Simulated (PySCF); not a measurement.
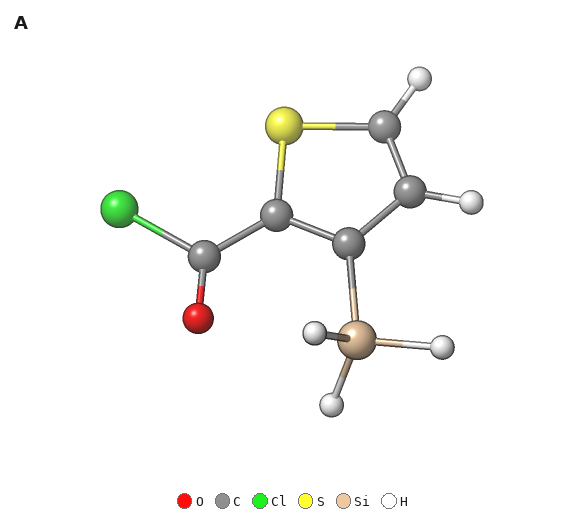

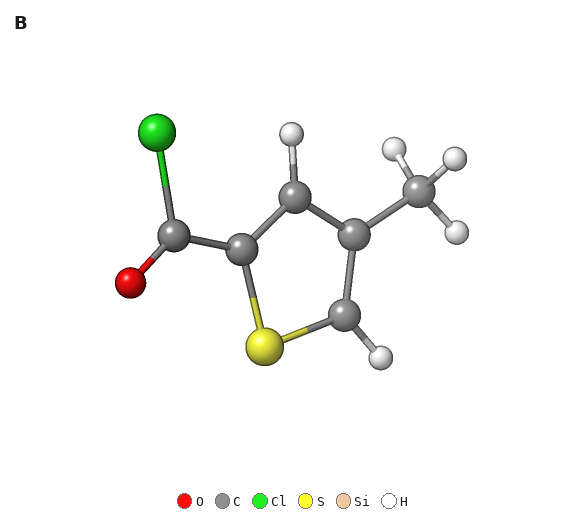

Two related species, optimised with GFN2-xTB; properties computed with PySCF 2.14.0. Both: charge 0, singlet.

Question: Identify both.

Answer: A is C5H5ClOSSi (O=C(Cl)c1sccc1[SiH3]), B is C6H5ClOS (Cc1csc(C(=O)Cl)c1).

Compare them. With CAM-B3LYP/def2-SVPD: dipole moment (D), HOMO–LUMO gap (eV), HOMO energy (Kohn–Sham orbital) (eV), lowest vertical singlet excitation (eV), mean static polarisability (bohr³). With GFN2-xTB: mean S–C length (Å).

| quantity | A | B |
| --- | --- | --- |
| dipole moment (D) | 3.63 | 4.92 |
| HOMO–LUMO gap (eV) | 7.46 | 7.35 |
| HOMO energy (Kohn–Sham orbital) (eV) | −8.99 | −8.70 |
| lowest vertical singlet excitation (eV) | 4.67 | 4.55 |
| mean static polarisability (bohr³) | 119.8 | 106.7 |
| mean S–C length (Å) | 1.722 | 1.724 |

Each is one conformer, and no frequency run is at hand to confirm it as a minimum.

The geometry is semi-empirical. Around Si such bond lengths and angles can be off by a tenth of an ångström or more and by several degrees, and values that hang on the shape move with them.

Of two timed runs behind this (TDDFT CAM-B3LYP/def2-SVPD; inputs of 14 atoms), the shorter took 2.8 min of wall time and the longer 2.9 min, on one thread (processor not recorded).
